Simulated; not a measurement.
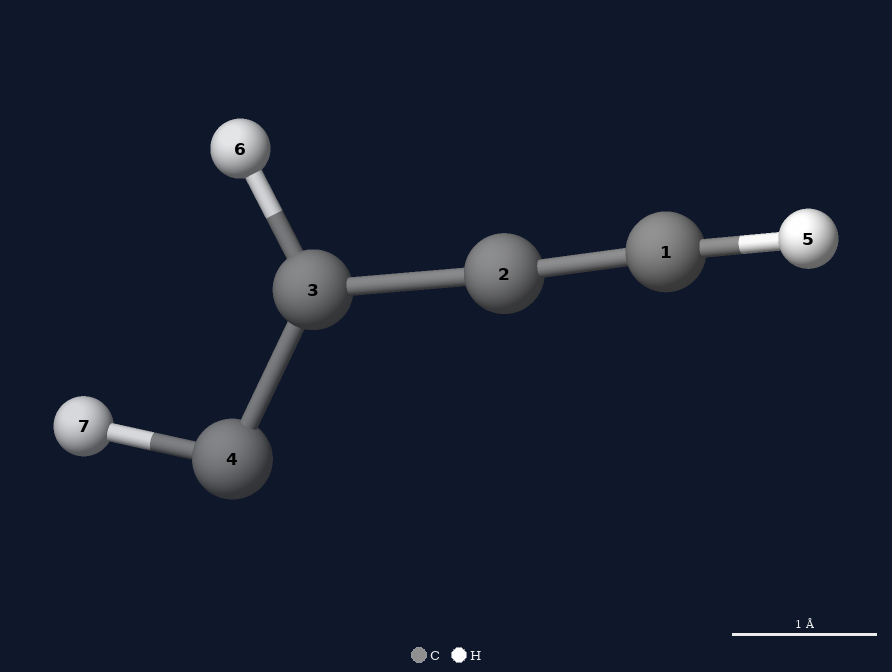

Orthographic view with a scale bar. The species has charge −1 and is a spin singlet. Computed geometry: PBE0-D4/def2-TZVPD optimisation. No frequency run is at hand to confirm it as a minimum.

Give an XYZ file in the frame of the picture: x to the right, y up, z towards the viewer, origin at the mean of the atomic positions.

```xyz
7
C4H3
C    1.80   0.32   0.70
C    0.68   0.17   0.27
C   -0.65   0.06  -0.23
C   -1.21  -1.12  -0.61
H    2.80   0.41   1.07
H   -1.16   1.04  -0.26
H   -2.25  -0.89  -0.95
```

Timing: the PBE0-D4/def2-TZVPD run behind this (7 atoms in its input) took 23 s of wall time on 2 threads of Arm Neoverse V1. The host was shared with other jobs. The program was a development build.
